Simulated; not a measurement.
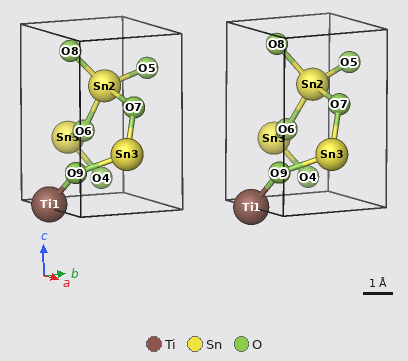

Two geometries of solid TiSn2O6 (a generated structure, set up in P1) (coarse preliminary run), drawn at one scale. One is the start of a relaxation, the other its converged end. The picture is a ball-and-stick view of the cell of the calculation, seen slightly off an axis.

The calculation used DFT PBE, scalar-relativistic, plane waves, PAW. Set-up: plane-wave cutoff 420 eV; k-point mesh 4 × 4 × 2; occupations gaussian; smearing width 0.1 eV; no spin polarisation; cell and atoms relaxed; force threshold 0.025 eV/Å; at most 60 steps.

Which of the two is the end point?

The right one is the relaxed one. After 6 accepted moves (7 points after the start) the energy has fallen by 177 meV per atom. The largest force component goes from 4.6 to 0.0081 eV/Å. Pressure: 5.98 GPa at the start and 0.15 GPa at the end. The SCF was repeated once at an unchanged geometry on a basis and grid sized afresh for the cell, which shifted the energy by 2.2 meV per atom at most. The atom that moves furthest relative to the cell is O8 (0.16 Å roughly along +c). By element the largest moves are O 0.16 Å, Sn 0.13 Å, Ti 0.13 Å. Cell: a 5.416 → 5.468 Å (+1.0 %), b 5.536 → 5.638 Å (+1.8 %), c 6.226 → 6.301 Å (+1.2 %), α 92.2° → 91.5°, β 90.9° → 89.9°, γ 117.0° → 118.3°. Volume +2.9 %. Some distances before and after: Sn2–O7 2.171 → 1.967 Å, Sn3–O7 1.797 → 1.972 Å, Sn2–O8 1.809 → 1.963 Å, Ti1–O9 1.678 → 1.821 Å. Among the angles between lasting bonds that change: Ti1–O5–Sn2 127.6° → 139.8°, O5–Ti1–O8 95.7° → 107.6°, O5–Sn2–O8 117.6° → 107.4°. The space group stays P1 (No. 1). The run took 27 s on 4 threads of Arm Neoverse V2, with other jobs on the host, peak memory 0.56 GiB.
